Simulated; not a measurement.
# What KBiO3 (model cell, started as cubic perovskite with Bi in the octahedra) distorts into

Aim: this structure of KBiO3 (model cell, started as cubic perovskite with Bi in the octahedra) is to be tested for unstable modes, and one is followed downhill.

Program: an electronic-structure code. Level of theory: DFT PBEsol, scalar-relativistic, plane waves, PAW; PAW set soft_1. Results are calculated unless marked as measured.

The structure was built from a prototype and need not be the compound's stable phase.

## 1. The structure

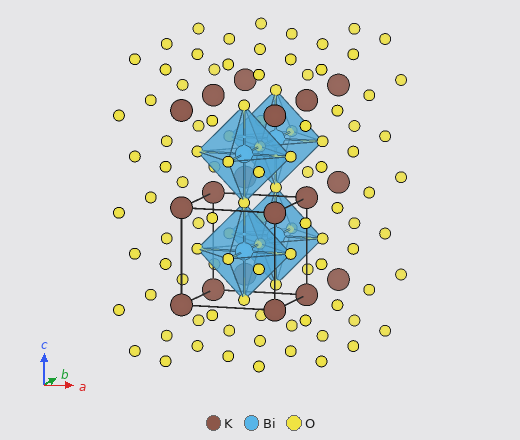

The starting structure, seen slightly off an axis (potassium brown, bismuth blue, oxygen yellow). 1×2×2 cells are drawn. Some periodic images of atoms are drawn too.

## 2. Phonons on a q mesh

The cell comes from relaxations at this level that are not shown. Stability and thermal properties need the whole zone. Linear response on a 4×4×4 q mesh gives force constants as far as a supercell of that size would.

Input file input.yaml:

```yaml
crystal:
  lattice:
    - [4.2031162942, 0.0, 0.0]
    - [0.0, 4.2031162942, 0.0]
    - [0.0, 0.0, 4.2031162942]
  atoms:
    - { symbol: K, position: [0.0, 0.0, 0.0] }
    - { symbol: Bi, position: [0.5, 0.5, 0.5] }
    - { symbol: O, position: [0.5, 0.5, 0.0] }
    - { symbol: O, position: [0.5, 0.0, 0.5] }
    - { symbol: O, position: [0.0, 0.5, 0.5] }
kpoints:
  mp_grid: { grid: [8, 8, 8] }
hamiltonian:
  xc: pbesol
  pseudopotentials: { kind: paw, paw: { folder: soft_1 }, xc_functional: pbe }
scf:
  occupations: { method: methfessel_paxton, width: 0.2 }
output:
  eigenvalues: true
phonons:
  method: dfpt
  qmesh: [4, 4, 4]
  temperatures: { t_max: 1000, t_step: 50 }
  qpath:
    path:
      - [[0.0, 0.0, 0.0], [0.0, 0.5, 0.0], [0.5, 0.5, 0.0], [0.0, 0.0, 0.0], [0.5, 0.5, 0.5], [0.0, 0.5, 0.0]]
      - [[0.5, 0.5, 0.5], [0.5, 0.5, 0.0]]
    npoints: 10
```

Run with:

```console
dft run input.yaml --threads 4 --pin off --max-ram 16384MiB --backend cpu --events-out ev --progress --plain --runs-dir out
```

Numbers of over 12 decimals in the logs are rounded to 6 here.

Output:

```text
Engine: dft, aarch64-unknown-linux-gnu
Pseudopotentials: kind: paw
Pseudopotential: K, paw, valence charge 9, recommended cutoff 420 eV (normal), soft_1/K.paw
Pseudopotential: Bi, paw, valence charge 15, recommended cutoff 420 eV (normal), soft_1/Bi.paw
Pseudopotential: O, paw, valence charge 6, recommended cutoff 420 eV (normal), soft_1/O.paw
Functional definition: PBEsol
  exchange = pbesol_x
  correlation = pbesol_c
Crystal: 5 atoms, lattice volume = 74.253 Å³
Basis set: ecut = 420 eV, 1419 PW (Γ), exchange–correlation on 60×60×60 points (8 copies of the dense FFT grid, shifted against one another)
Bands: 26, of which v1, the nominal top of the filled ones, is band 21 counted from 1 (20 counted from 0)
Symmetry: 48 space group operations
k-points: 35 of 512
Non-local potential: K, projectors of the file, l = 0: 3, l = 1: 2, l = 2: 2
Non-local potential: Bi, projectors of the file, l = 0: 2, l = 1: 2, l = 2: 2, l = 3: 1
Non-local potential: O, projectors of the file, l = 0: 2, l = 1: 2, l = 2: 1
PAW form: soft (Blöchl's): semilocal exchange-correlation on the pseudo side does not see the compensation charge
PAW frozen core: K, regenerated for the run's functional, and the local potential with it (the file was generated under x = pbe(κ = 0.804, μ = 0.219515), c = pbe(β = 0.066725))
PAW frozen core: Bi, regenerated for the run's functional, and the local potential with it (the file was generated under x = pbe(κ = 0.804, μ = 0.219515), c = pbe(β = 0.066725))
PAW frozen core: O, regenerated for the run's functional, and the local potential with it (the file was generated under x = pbe(κ = 0.804, μ = 0.219515), c = pbe(β = 0.066725))
PAW one-centre angular grid: K, 110 points (default); XC on 64 Gauss nodes
PAW one-centre angular grid: Bi, 590 points (default); XC on 64 Gauss nodes
PAW one-centre angular grid: O, 110 points (default); XC on 64 Gauss nodes
Initial density: superposition of atomic densities (chi_scale 0.1, normalization cell, long waves kept (reshape's long-wave potential 0.00 eV rms))
Initial wavefunctions: pseudopotential atomic-orbital guess
Functional: x = pbesol(κ = 0.804, μ = 0.123457), c = pbesol(β = 0.046)
SCF iter   1: F=—  HF=-15442.248952 eV  |F-HF|=—  |Δ(HF+E_count)|=         —  Δρ=6.09e-2  dr2=2.82e0  ethr=3.10e-3  ⟨swp⟩=5.5  Hψ=4237  notcnv=0
preconditioner: auto → Kerker (q_TF=auto, 2.481 Å⁻¹)  [metal: Δε(μ)=0.042 eV  Ē_g=17.390 eV  σ=0.200 eV  W_gap=0.17  n_scr=18 (ndim 8)  ℏωp=27.3 eV  f_vac=0.000  D(μ)=1.74/eV (n_scr^D=6)]
SCF iter   2: F=—  HF=-15441.640505 eV  |F-HF|=—  |Δ(HF+E_count)|=   6.08e-1  S|Δr|=    0.00e0  Δρ=3.46e-2  dr2=1.32e0  ethr=3.10e-3  ⟨swp⟩=2.1  Hψ=1458  notcnv=0  defer=28
SCF iter   3: F=—  HF=-15441.118084 eV  |F-HF|=—  |Δ(HF+E_count)|=   5.22e-1  S|Δr|=    0.00e0  Δρ=9.30e-3  dr2=1.81e-1  ethr=3.10e-3  ⟨swp⟩=3.2  Hψ=2010  notcnv=0  defer=28
SCF iter   4: F=—  HF=-15441.041006 eV  |F-HF|=—  |Δ(HF+E_count)|=   7.71e-2  S|Δr|=    0.00e0  Δρ=4.07e-3  dr2=2.54e-2  ethr=4.31e-4  ⟨swp⟩=2.5  Hψ=1387  notcnv=0  defer=26
SCF iter   5: F=—  HF=-15441.032849 eV  |F-HF|=—  |Δ(HF+E_count)|=   8.16e-3  S|Δr|=    0.00e0  Δρ=1.32e-3  dr2=2.00e-3  ethr=6.06e-5  ⟨swp⟩=2.1  Hψ=1261  notcnv=0  defer=26
SCF iter   6: F=—  HF=-15441.033432 eV  |F-HF|=—  |Δ(HF+E_count)|=   5.84e-4  S|Δr|=    0.00e0  Δρ=2.43e-4  dr2=4.31e-5  ethr=4.76e-6  ⟨swp⟩=2.0  Hψ=1297  notcnv=0  defer=26
SCF iter   7: F=—  HF=-15441.033510 eV  |F-HF|=—  |Δ(HF+E_count)|=   7.71e-5  S|Δr|=    0.00e0  Δρ=6.30e-5  dr2=3.19e-6  ethr=1.03e-7  ⟨swp⟩=2.9  Hψ=1664  notcnv=0  defer=26
SCF iter   8: F=—  HF=-15441.033520 eV  |F-HF|=—  |Δ(HF+E_count)|=   1.01e-5  S|Δr|=    0.00e0  Δρ=2.15e-5  dr2=4.24e-7  ethr=7.60e-9  ⟨swp⟩=2.4  Hψ=1560  notcnv=0  defer=24
SCF iter   9: F=—  HF=-15441.033521 eV  |F-HF|=—  |Δ(HF+E_count)|=   9.30e-7  S|Δr|=    0.00e0  Δρ=5.43e-6  dr2=2.79e-8  ethr=1.01e-9  ⟨swp⟩=2.3  Hψ=1510  notcnv=0  defer=24
SCF iter  10: F=—  HF=-15441.033521 eV  |F-HF|=—  |Δ(HF+E_count)|=   1.64e-8  S|Δr|=    0.00e0  Δρ=1.07e-6  dr2=6.56e-10  ethr=6.64e-11  ⟨swp⟩=2.3  Hψ=1613  notcnv=0  defer=24
SCF iter  11: F=—  HF=-15441.033521 eV  |F-HF|=—  |Δ(HF+E_count)|=  6.04e-10  S|Δr|=    0.00e0  Δρ=2.08e-7  dr2=2.03e-11  ethr=1.56e-12  ⟨swp⟩=2.0  Hψ=1601  notcnv=0  defer=24
SCF iter  12: F=-15441.033521 eV  HF=-15441.033521 eV  |F-HF|=5.46e-12  |Δ(HF+E_count)|=  6.00e-11  S|Δr|=    0.00e0  Δρ=5.29e-8  dr2=1.44e-12  ethr=1.00e-12  ⟨swp⟩=11.1  Hψ=4733  notcnv=0
SCF 1 converged in 12 iterations: F = -15441.033521 eV  dr2 = 1.44e-12
  greatest PAW one-centre occupation: 0.993 electrons in one spin orbital (limit 2), on the Bi atom at site 1 (counted from 0), in its partial waves of l = 2
Initial density: read from a saved state, or passed on in memory by an earlier SCF of this step, an earlier step, the calling program or the single point that the run made first
iter 1 solved again at ethr=2.23e-8 eV; its pass at ethr=3.10e-3 eV (dr2=9.35e-6 eV) is discarded
SCF iter   1: F=—  HF=-15441.033523 eV  |F-HF|=—  |Δ(HF+E_count)|=         —  Δρ=4.14e-7  dr2=7.69e-11  ethr=2.23e-8  ⟨swp⟩=3.8  Hψ=7232  notcnv=0
eigensolver tolerance schedule: the retry pair's looser diagonalisation over-reported the residual by 121474.55 of it (diagonalisation noise at 6.82 of the residual, at the tolerance the schedule requests for it); recorded, not acted on — ethr = c·dr2/N_el stays at c = 1.0e-1
preconditioner: auto → LDOS  [metal: Δε(μ)=0.052 eV  Ē_g=18.650 eV  σ=0.200 eV  W_gap=0.22  n_scr=18 (ndim 8)  ℏωp=27.9 eV  f_vac=0.023  D(μ)=2.36/eV (n_scr^D=18)  β→1.0]
SCF iter   2: F=—  HF=-15441.033521 eV  |F-HF|=—  |Δ(HF+E_count)|=   1.99e-6  S|Δr|=    0.00e0  Δρ=5.74e-7  dr2=1.48e-10  ethr=1.00e-12  ⟨swp⟩=3.4  Hψ=1974  notcnv=0
SCF iter   3: F=—  HF=-15441.033521 eV  |F-HF|=—  |Δ(HF+E_count)|=  3.64e-11  S|Δr|=    0.00e0  Δρ=2.59e-7  dr2=3.01e-11  ethr=1.00e-12  ⟨swp⟩=1.0  Hψ=910  notcnv=0
SCF iter   4: F=—  HF=-15441.033521 eV  |F-HF|=—  |Δ(HF+E_count)|=  1.82e-12  S|Δr|=    0.00e0  Δρ=1.82e-7  dr2=1.53e-11  ethr=1.00e-12  ⟨swp⟩=1.0  Hψ=910  notcnv=0
SCF iter   5: F=-15441.033521 eV  HF=-15441.033521 eV  |F-HF|=1.82e-12  |Δ(HF+E_count)|=    0.00e0  S|Δr|=    0.00e0  Δρ=6.85e-8  dr2=2.14e-12  ethr=1.00e-12  ⟨swp⟩=2.8  Hψ=1901  notcnv=0
SCF 2 converged in 5 iterations: F = -15441.033521 eV  dr2 = 2.14e-12
phonons: the bands overlap, so this run is a metal and interpolates without the dipole-dipole term. If the crystal is really an insulator or semiconductor, its LO-TO splitting is missing
NSCF: frozen V_eff on 35 k-points
NSCF: frozen V_eff on 125 k-points
DFPT response loops at q = (0, 0, 0) (fractional): preconditioner auto → Kerker (q_TF=auto, 2.481 Å⁻¹) (partly filled bands, converged f_vac=0.023); β = 1.00, the filter's whole step (`scf.mixing.beta` (0.50) is not read by the response loops under this deck's `scf.mixing.preconditioner`; to damp them name `kerker` or `kerker_dos`, under which they read `scf.mixing.beta`, and type it under 1.00, their step now; both keys bind the ground state too); Broyden in place of MSR1
NSCF: frozen V_eff on 400 k-points
DFPT response loops at q = (0, 0, 0.25) (fractional): mixed as the last ones told, above
NSCF: frozen V_eff on 250 k-points
DFPT response loops at q = (0, 0, -0.5) (fractional): mixed as the last ones told, above
NSCF: frozen V_eff on 640 k-points
DFPT response loops at q = (0, 0.25, 0.25) (fractional): mixed as the last ones told, above
NSCF: frozen V_eff on 400 k-points
DFPT response loops at q = (0, 0.25, -0.5) (fractional): mixed as the last ones told, above
NSCF: frozen V_eff on 250 k-points
DFPT response loops at q = (0, -0.5, -0.5) (fractional): mixed as the last ones told, above
NSCF: frozen V_eff on 1024 k-points
DFPT response loops at q = (0.25, 0.25, 0.25) (fractional): mixed as the last ones told, above
NSCF: frozen V_eff on 640 k-points
DFPT response loops at q = (0.25, 0.25, -0.5) (fractional): mixed as the last ones told, above
NSCF: frozen V_eff on 400 k-points
DFPT response loops at q = (0.25, -0.5, -0.5) (fractional): mixed as the last ones told, above
NSCF: frozen V_eff on 250 k-points
DFPT response loops at q = (-0.5, -0.5, -0.5) (fractional): mixed as the last ones told, above
SCF converged after 12 iterations
Stability not checked: this state was not tested for a lower state beside it, because cold or Methfessel-Paxton smearing, or corrected tetrahedra, fill the levels in a way that the test cannot read (fill_not_monotonic; see scf.lower_state_search)
Free energy (F): -15441.033521 eV
Harris-Foulkes:  -15441.033521 eV  (|F-HF|=5.46e-12)
Internal energy: -15441.030039 eV  (E = F + TS)
E sigma→0 (E₀):  -15441.032650 eV
Entropy (-TS):   -0.003482 eV (-0.696 meV/atom)
Fermi energy:    7.032246 eV
--- Per-component energies (eV) ---
  E_band       = -187.678976
  E_kinetic    = 1011.294973
  E_local      = -2816.506326  (includes V_loc(G=0)·N_el)
  E_nonlocal   = 586.818886
  E_hartree    = 1026.696765
  E_xc         = -492.650057
  E_vxc        = -563.293937  (∫ρ·V_xc dr)
  E_paw        = -11746.391600  (= ΣΔE_a)
  E_vpaw       = -459.388698  (= ΣTr[D̂ρ^β])
  E_aug_tail   = 0.002566  (compensation charges beyond the density's cutoff)
  E_ewald      = -3010.598790
  E_core_change = 0.303543  (= ΣΔE_core)
  E_smearing   = -0.003482  (= −TS)
  E_closure    = 0.000000  (closes the sum)
  Σ components = -15441.033521   (vs F -15441.033521, Δ=0.00e0)
--- Band table (eV; the first three rows and the last of 35) ---
  k-point 0: bands = [... 17 lower, 6.1580, 6.1580, 6.1835, 6.1835, 6.1835, 13.6273, 14.9932, 14.9932, ... 1 higher]
  k-point 1: bands = [... 17 lower, 6.1454, 6.1454, 6.1608, 6.1608, 6.2609, 13.8644, 15.1464, 15.1628, ... 1 higher]
  k-point 2: bands = [... 17 lower, 6.1047, 6.1047, 6.1170, 6.1170, 6.9670, 14.4301, 15.5685, 15.5876, ... 1 higher]
  k-point 34: bands = [... 17 lower, 6.0490, 7.0896, 7.0896, 7.0896, 12.3380, 12.3380, 12.3380, 12.6103, ... 1 higher]
--- Phonons (Γ-DFPT): 4 representative perturbations + reference (Σ response iterations 13) ---
  ASR residual: 2.781e-5 → 0.000e0 eV/Å²; symmetrization residual: 5.164e-6 eV/Å²
  ASR residual per site (eV/Å²): 1.26e-5 5.23e-6 2.78e-5 2.78e-5 2.78e-5
  Γ frequencies (cm⁻¹): 0.00 0.00 0.00 101.95 101.95 101.95 120.11 120.11 120.11 131.11 131.11 131.11 548.70 548.70 548.70
--- Phonons (arbitrary-q DFPT): 10 irreducible q on the 4×4×4 mesh ---
  q = [0.0000, 0.0000, 0.0000] (star 1, of the zone-centre solve; hermiticity 6.21e-7, symmetrization 2.20e-13): -0.00 0.00 0.00 101.95 101.95 101.95 120.11 120.11 120.11 131.11 131.11 131.11 548.70 548.70 548.70
  q = [0.0000, 0.0000, 0.2500] (star 6, 9 solved perturbations in 1560 linear systems a pass and spin channel, the states on 200 of 512 k-point pairs; hermiticity 8.36e-7, symmetrization 1.74e-13): 50.41 50.41 89.08 104.74 109.33 109.33 121.96 121.96 126.99 126.99 137.46 154.98 543.16 554.71 554.71
  q = [0.0000, 0.0000, -0.5000] (star 3, 9 solved perturbations in 975 linear systems a pass and spin channel, the states on 125 of 512 k-point pairs; hermiticity 2.15e-7, symmetrization 1.01e-12): 72.14 72.14 80.79 116.92 116.92 121.31 121.31 121.73 121.73 132.13 151.19 194.12 495.32 560.55 560.55
  q = [0.0000, 0.2500, 0.2500] (star 12, 9 solved perturbations in 2460 linear systems a pass and spin channel, the states on 320 of 512 k-point pairs; hermiticity 5.63e-7, symmetrization 1.70e-13): -80.94 69.91 98.56 101.19 111.85 115.62 121.29 124.45 126.97 141.15 158.98 203.49 502.02 560.85 577.31
  q = [0.0000, 0.2500, -0.5000] (star 12, 15 solved perturbations on 200 of 512 k-point pairs; hermiticity 7.77e-7, symmetrization 1.65e-14): -116.79 84.80 104.30 104.68 112.75 117.05 124.78 124.86 126.08 159.86 187.11 235.19 476.69 567.10 591.31
  q = [0.0000, -0.5000, -0.5000] (star 3, 9 solved perturbations in 975 linear systems a pass and spin channel, the states on 125 of 512 k-point pairs; hermiticity 4.56e-7, symmetrization 1.44e-13): -136.82 92.84 92.84 93.41 116.71 125.42 125.42 129.80 129.80 197.00 197.00 261.73 436.36 573.69 622.34
  q = [0.2500, 0.2500, 0.2500] (star 8, 4 solved perturbations in 1376 linear systems a pass and spin channel, the states on 512 of 512 k-point pairs; hermiticity 4.15e-7, symmetrization 6.33e-13): -92.93 -65.00 -65.00 109.47 109.47 112.67 143.49 151.14 151.14 183.13 183.13 213.40 505.87 505.87 606.95
  q = [0.2500, 0.2500, -0.5000] (star 12, 9 solved perturbations in 2460 linear systems a pass and spin channel, the states on 320 of 512 k-point pairs; hermiticity 6.15e-7, symmetrization 1.23e-13): -119.96 -109.42 -71.74 110.53 114.60 123.61 144.63 155.73 184.33 189.94 207.51 237.25 473.29 510.83 630.10
  q = [0.2500, -0.5000, -0.5000] (star 6, 9 solved perturbations in 1560 linear systems a pass and spin channel, the states on 200 of 512 k-point pairs; hermiticity 4.73e-7, symmetrization 5.32e-14): -137.82 -114.19 -114.19 120.54 120.54 122.76 148.16 187.03 187.03 215.47 215.47 250.58 435.85 502.10 643.74
  q = [-0.5000, -0.5000, -0.5000] (star 1, 4 solved perturbations in 350 linear systems a pass and spin channel, the states on 125 of 512 k-point pairs; hermiticity 1.40e-7, symmetrization 1.88e-12): -138.59 -138.59 -138.59 128.34 128.34 128.34 187.72 187.72 187.72 239.38 239.38 239.38 434.22 434.22 650.72
  sum rule: each row above includes the acoustic sum rule's correction from the zone centre's row sums; it moved no ω² by more than (0.69 cm⁻¹)²
  mesh force constants: q→R imaginary residual 6.61e-19; ASR residual 2.781e-5 → 0.000e0 eV/Å²; symmetrization residual 1.066e-14 eV/Å²
  interpolated dispersion: 62 rows × 15 modes
  density of states and harmonic sums: on the 16×16×16 q-mesh, interpolated from the force constants of a 4×4×4 supercell (no non-analytic term)
  largest difference from the sums on the solved wave vectors: F 4.55e-2 eV, S 5.41e-5 and C_V 1.65e-5 eV/K
  zero-point energy: 0.188792 eV/cell   skipped modes (ω ≤ 0): 260, of them read as no rigid motion or as one in doubt: 257 (1.634e0 modes/cell left out, lowest -138.59 cm⁻¹)   left out of the sums: 1.09e-1 of the cell's modes: C_V's classical limit lies that fraction below 3 k_B per atom; for a crystal, a wire or a layer, F and S can be off by more, and a phonons.interpolated_qmesh denser along its periods is the remedy for the sampling
```

Elapsed: 10 min, on 4 threads of Arm Neoverse V2, shared host; peak memory 2.5 GiB; 40 min of CPU time.

The column dr2 measures how far the density is from self-consistency, as an energy; F and HF (Harris–Foulkes) agree once it is small.

This step gave:

* volume per atom: 14.85 Å³
* gap on the k-mesh: 0 eV
* sum-rule residual before enforcement: 2.78e-5 eV/Å²
* lowest frequency on the path: -138.6 cm⁻¹
* point group: m-3m
* highest frequency on the path or at a solved wavevector: 650.7 cm⁻¹
* highest optical mode at the zone centre (no LO-TO term): 548.7 cm⁻¹
* lowest optical zone-centre mode: 102.0 cm⁻¹
* lowest mode on the q mesh (acoustic modes at Γ apart): -138.6 cm⁻¹

Frequencies (cm⁻¹) solved at each irreducible wavevector; negative means imaginary. Frequencies by wavevector, by row:

| q in reciprocal lattice units | star | mode 1 | mode 2 | mode 3 | mode 4 | mode 13 | mode 14 | mode 15 |
| --- | --- | --- | --- | --- | --- | --- | --- | --- |
| 0 0 0 | 1 | 0 | 0 | 0 | 102 | 548.7 | 548.7 | 548.7 |
| 0 0 0.25 | 6 | 50.4 | 50.4 | 89.1 | 104.7 | 543.2 | 554.7 | 554.7 |
| 0 0 -0.5 | 3 | 72.1 | 72.1 | 80.8 | 116.9 | 495.3 | 560.5 | 560.5 |
| 0 0.25 0.25 | 12 | -80.9 | 69.9 | 98.6 | 101.2 | 502 | 560.9 | 577.3 |
| 0 0.25 -0.5 | 12 | -116.8 | 84.8 | 104.3 | 104.7 | 476.7 | 567.1 | 591.3 |
| 0 -0.5 -0.5 | 3 | -136.8 | 92.8 | 92.8 | 93.4 | 436.4 | 573.7 | 622.3 |
| 0.25 0.25 0.25 | 8 | -92.9 | -65 | -65 | 109.5 | 505.9 | 505.9 | 607 |
| 0.25 0.25 -0.5 | 12 | -120 | -109.4 | -71.7 | 110.5 | 473.3 | 510.8 | 630.1 |
| 0.25 -0.5 -0.5 | 6 | -137.8 | -114.2 | -114.2 | 120.5 | 435.9 | 502.1 | 643.7 |
| -0.5 -0.5 -0.5 | 1 | -138.6 | -138.6 | -138.6 | 128.3 | 434.2 | 434.2 | 650.7 |

Interpolated from a 4×4×4 q mesh. Phonon branches along the path, in cm⁻¹:

| point | branch 1 | branch 2 | branch 3 | branch 4 | branch 12 | branch 13 | branch 14 | branch 15 |
| --- | --- | --- | --- | --- | --- | --- | --- | --- |
| Γ | 0 | 0 | 0 | 102 | 131 | 549 | 549 | 549 |
| X | 72 | 72 | 81 | 117 | 194 | 495 | 560 | 560 |
| M | -137 | 93 | 93 | 93 | 262 | 436 | 574 | 622 |
| Γ | 0 | 0 | 0 | 102 | 131 | 549 | 549 | 549 |
| R | -139 | -139 | -139 | 128 | 239 | 434 | 434 | 651 |
| X | 72 | 72 | 81 | 117 | 194 | 495 | 560 | 560 |
| jump to R | -139 | -139 | -139 | 128 | 239 | 434 | 434 | 651 |
| M | -137 | 93 | 93 | 93 | 262 | 436 | 574 | 622 |

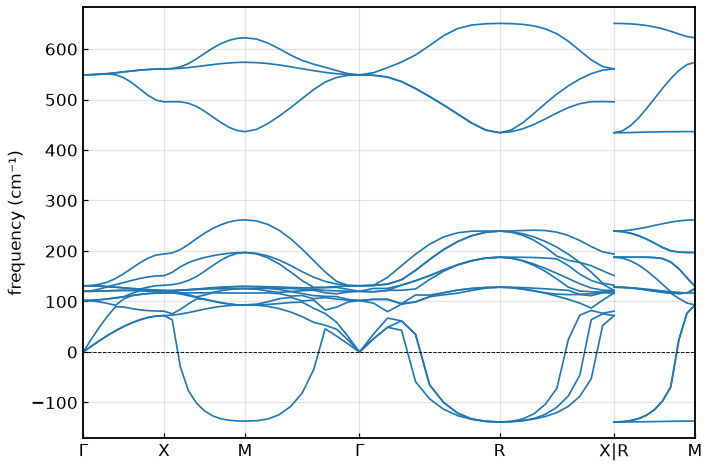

Phonon branches along the path.

Symmetry leaves 10 wavevectors to solve. The lowest mode among them, the acoustic zeros apart, lies at q = (-0.5, -0.5, -0.5) and is imaginary, 138.6i cm⁻¹, so the energy falls along it.

## 3. The mode frozen in, largest atomic shift 0 Å

The mode followed lies at q = (-0.5, -0.5, -0.5) with frequency 138.6i cm⁻¹ and is 3-fold degenerate, the softest among the wavevectors solved. At small amplitude the distorted cell has space group no. 140 by a symmetry search on the positions. The undistorted cell that holds it gives the zero of energy on the same k mesh.

System of this step: KBiO3 (model cell, started as cubic perovskite with Bi in the octahedra). The structure is cubic, space group Pm-3m (No. 221). Conventional cell: a = 4.203 Å, b = 4.203 Å, c = 4.203 Å, α = 90.00°, β = 90.00°, γ = 90.00°. Nearest to K lie 12 O at 2.97 Å. Nearest to Bi lie 6 O at 2.10 Å. Nearest to O lie 2 Bi at 2.10 Å and 4 K at 2.97 Å. Farther neighbours and most contacts between anions are not listed.

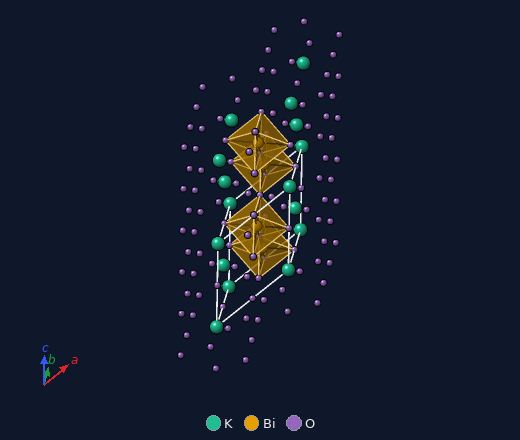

The cell of this step (potassium teal, bismuth orange, oxygen purple). 1×1×2 cells are drawn. Some periodic images of atoms are drawn too.

input.yaml, the sections that differ from step 2:

```yaml
crystal:
  lattice:
    - [4.2031162942, 4.2031162942, 0.0]
    - [4.2031162942, 0.0, 4.2031162942]
    - [4.2031162942, 0.0, -4.2031162942]
  atoms:
    - { symbol: K, position: [0.0, 0.0, 0.0] }
    - { symbol: K, position: [0.0, 0.5, 0.5] }
    - { symbol: Bi, position: [0.5, 0.25, 0.75] }
    - { symbol: Bi, position: [0.5, 0.75, 0.25] }
    - { symbol: O, position: [0.5, 0.0, 0.0] }
    - { symbol: O, position: [0.5, 0.5, 0.5] }
    - { symbol: O, position: [0.0, 0.5, 0.0] }
    - { symbol: O, position: [0.0, 0.0, 0.5] }
    - { symbol: O, position: [0.5, 0.0, 0.5] }
    - { symbol: O, position: [0.5, 0.5, 0.0] }
output:
  forces: true
  stress: true
  eigenvalues: true
# kpoints, hamiltonian, scf: as in step 2
# phonons: removed
```

Output:

```text
[...]
Crystal: 10 atoms, lattice volume = 148.506 Å³
Basis set: ecut = 420 eV, 2891 PW (Γ), exchange–correlation on 80×80×80 points (8 copies of the dense FFT grid, shifted against one another)
Bands: 52, of which v1, the nominal top of the filled ones, is band 42 counted from 1 (41 counted from 0)
Symmetry: 96 space group operations
[...]
k-points: 29 of 512
[...]
k-point 0: bands = [... 38 lower, 6.1785, 6.1785, 7.0839, 7.0839, 7.0839, 12.3456, 12.3456, 12.3456, ... 6 higher]
  k-point 1: bands = [... 38 lower, 6.1883, 6.2095, 6.9920, 6.9920, 7.0457, 11.5807, 12.6391, 12.6391, ... 6 higher]
  k-point 2: bands = [... 38 lower, 6.2996, 6.4599, 6.8127, 6.8127, 6.9386, 10.5717, 13.3767, 13.3767, ... 6 higher]
  k-point 28: bands = [... 38 lower, 6.0283, 6.0283, 6.6625, 6.6625, 9.5908, 9.5908, 14.3238, 14.3238, ... 6 higher]
[key lines of the parts left out:]
SCF converged after 9 iterations
Free energy (F): -30882.078149 eV
Fermi energy:    7.012186 eV
P = ⅓ Tr σ = 0.2827 GPa (2.827 kbar)
```

It took 3.4 s on 4 threads; peak memory 0.56 GiB; 13 s of CPU time.

Numbers from this step:

| Property | Result |
| --- | --- |
| pressure | 0.2827 GPa |
| energy from the undistorted cell | 0 meV/atom |

The run ends at a pressure of 0.28 GPa.

(Part 1 of 3 ends here.)

[Logs are printed without paths, hosts, clocks, repeated set-up lines and the standing remarks that a program may print on its own settings, such as how far it seeks lower states.]

[Hosts, paths, dates, database ids (printed as entryN), source tags and the programs' standing remarks are cut or masked in the printed files.]
